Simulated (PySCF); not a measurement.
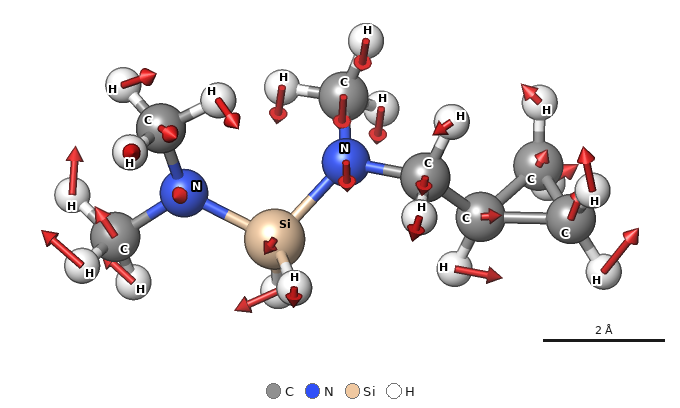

A relaxation of C7H18N2Si. The starting structure is drawn; red arrows show the displacements, magnified 2 times. The two geometries are superimposed by the best rigid fit.

A ball-and-stick model, seen face on.

The start comes from GFN2-xTB. Its atoms were then displaced at random by about 0.01 Å.

These are results of PySCF, PBE0-D3(BJ)/def2-SVP geometry optimisation, gas phase, not measurements. 

### Describe the change and its energy.

After 10 geometry steps the energy has fallen by 0.336 eV. An H atom moves most after the best rigid fit: 0.54 Å. Largest moves by element: H 0.54 Å, C 0.43 Å, N 0.35 Å, Si 0.17 Å. Among the contacts that change: N–Si 1.688 → 1.733 Å, C–H 1.066 → 1.106 Å, C–H 1.058 → 1.094 Å, H–Si 1.473 → 1.500 Å. Among the angles between lasting bonds that change: C–N–Si 119.7° → 123.7°, H–C–H 111.4° → 107.4°, N–C–H 106.6° → 110.1°.

Timing: the PBE0-D3(BJ)/def2-SVP geometry optimisation behind this (28 atoms in its input) took 6.9 min (wall time) on one thread of Arm Neoverse V1, with a peak memory of 1 GiB. The host was shared, so the time is rough.
